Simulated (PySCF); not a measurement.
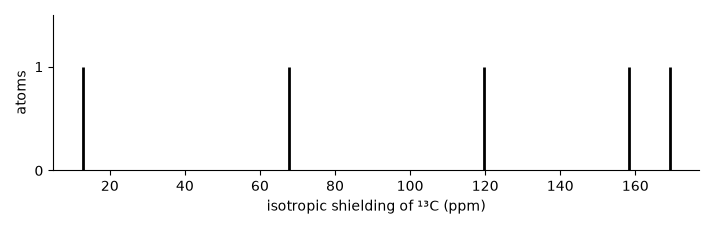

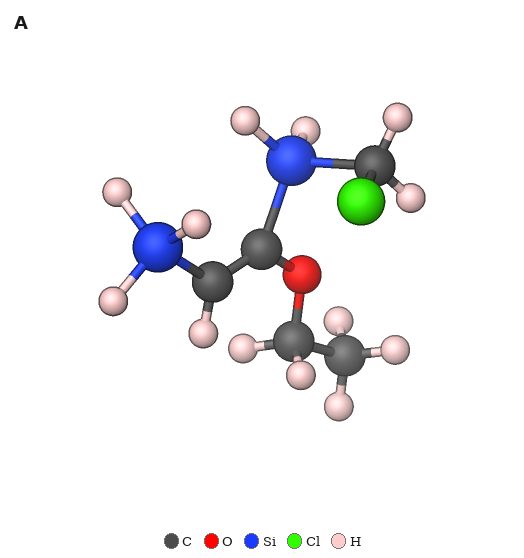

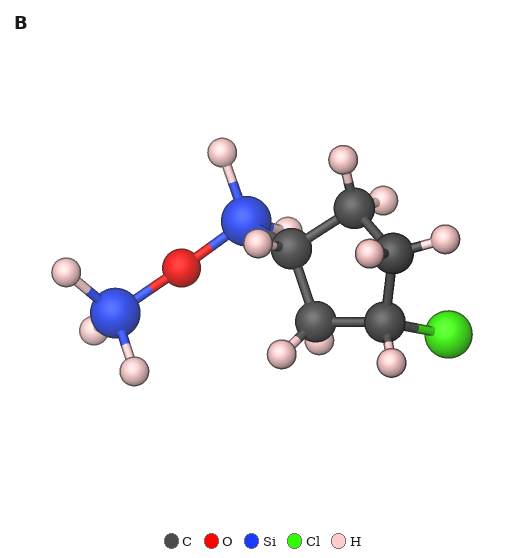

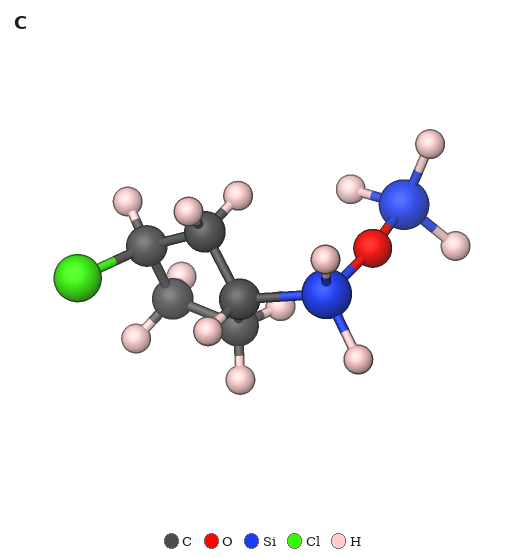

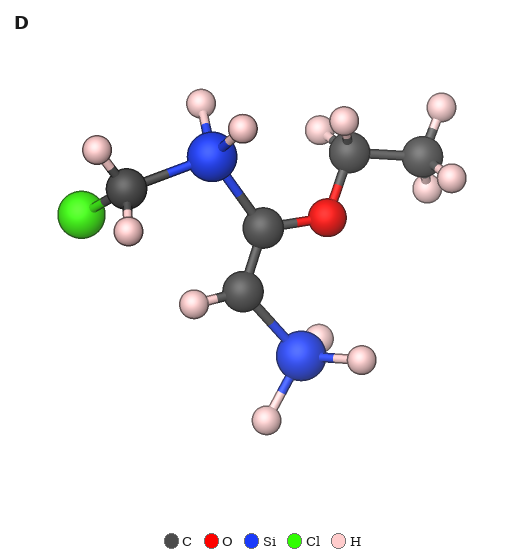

The sticks are computed shieldings of one of the molecules, for one fixed geometry (GFN2-xTB) with near-equal lines merged to their mean. Low shielding means a high chemical shift. Method: GIAO PBE0/pcSseg-1 NMR shielding, non-relativistic, gas phase (PySCF 2.14.0).

Which molecule gives this pattern?

Answer. D, `CCO/C(=C\[SiH3])[SiH2]CCl`. Its 5 C atoms give lines at 12.7, 67.6, 119.6, 158.4, 169.1 ppm.

The geometry is semi-empirical. Around Si such bond lengths and angles can be off by a tenth of an ångström or more and by several degrees, and values that hang on the shape move with them.

Timing: 4 timed runs behind this (PBE0/pcSseg-1 NMR shielding; inputs of 22 atoms) took 1.9 min of wall time each, on one thread of Arm Neoverse N1. The hosts were shared with other jobs, which can slow a run.
